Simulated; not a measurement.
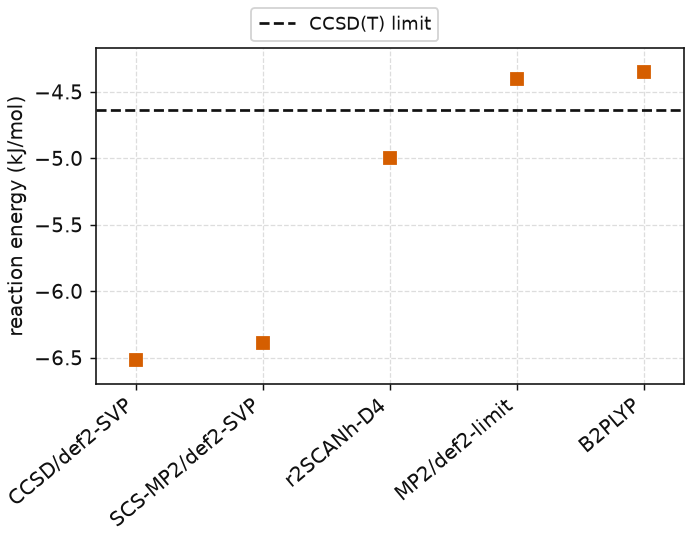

Electronic reaction energy of CH₇AlOSi ([CH3][AlH][O][SiH3]) + AlNH₄SO ([NH2][Al]([OH])[SH]) → AlSiNH₆SO ([NH2][Al]([SH])[O][SiH3]) + CH₅AlO ([CH3][AlH][OH]) (SMILES in brackets) at several levels (functionals in def2-TZVPP unless a basis is named), isolated molecules at PBE0-D4 triple-zeta geometries, minima by their frequencies, no zero-point or thermal terms. The line is frozen-core CCSD(T) at the basis limit (MP2 extrapolated from triple and quadruple zeta, plus CCSD(T) less MP2 in a smaller set). B2PLYP holds a correlation term that converges slowly with the basis, so part of the distance to the limit is basis error. No dispersion term is added to B2PLYP. The distance of CCSD/def2-SVP and SCS-MP2/def2-SVP to the limit includes basis error.

> What do zero-point energy and temperature add?

Zero-point change 1.4 kJ/mol; at 298.15 K and 1 bar the CCSD(T) limit plus thermal terms gives an enthalpy of reaction of −3.9 and a free energy of 1.2 kJ/mol (harmonic PBE0-D4 modes, ideal gas).

> Give the values.

```csv
level,kJ/mol,less CCSD(T) limit
CCSD/def2-SVP,−6.5,−1.9
SCS-MP2/def2-SVP,−6.4,−1.8
r2SCANh-D4,−5.0,−0.4
MP2/def2-limit,−4.4,0.2
B2PLYP,−4.3,0.3
CCSD(T) limit,−4.6,0.0
```

Caveats: one conformer of each flexible molecule.
